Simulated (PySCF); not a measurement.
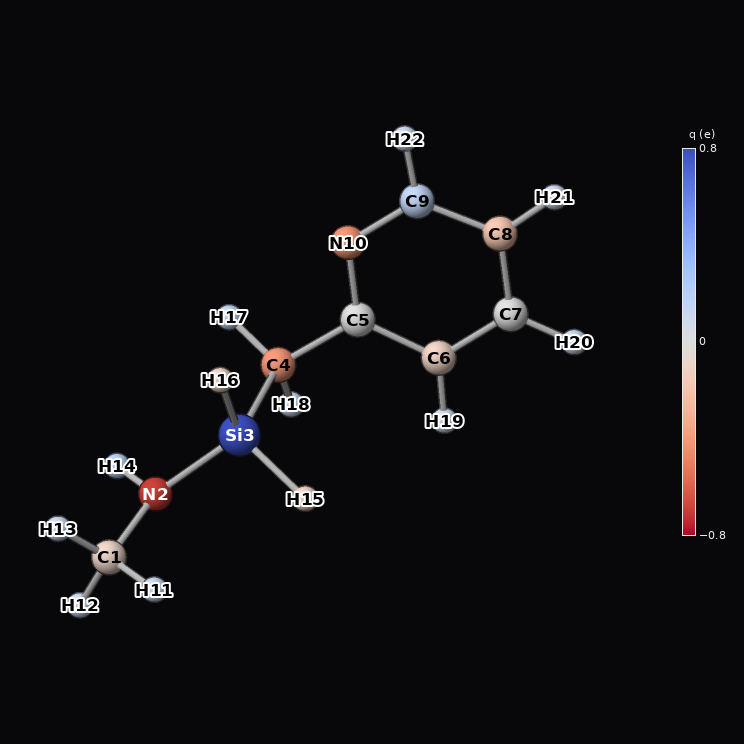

Atoms are coloured by their Mulliken charges. The computed structure is the end point of a GFN2-xTB optimisation. No frequency run is at hand to confirm it as a minimum. Level of theory: PBE0/pcSseg-1, gas phase (PySCF 2.14.0).

Q: Which atom carries the highest charge (most positive or least negative)?

A: Si3 (0.78 e).

Q: And the lowest?

A: N2 (−0.69 e).

Give the Mulliken charges atom by atom.

```csv
atom,value (e)
C1,−0.09
N2,−0.69
Si3,0.78
C4,−0.41
C5,0.00
C6,−0.11
C7,0.00
C8,−0.19
C9,0.15
N10,−0.42
H11,0.11
H12,0.11
H13,0.10
H14,0.19
H15,−0.11
H16,−0.10
H17,0.15
H18,0.15
H19,0.08
H20,0.10
H21,0.09
H22,0.09
```

Mulliken values depend strongly on the basis set and can even reverse the polarity of a bond. The geometry is semi-empirical. Around Si such bond lengths and angles can be off by a tenth of an ångström or more and by several degrees, and values that hang on the shape move with them.

The PBE0/pcSseg-1 NMR shielding run behind this (22 atoms in its input) took 2.1 min of wall time on one thread of Arm Neoverse N1, with a peak memory of 1.1 GiB. The host was shared, so the time is rough.
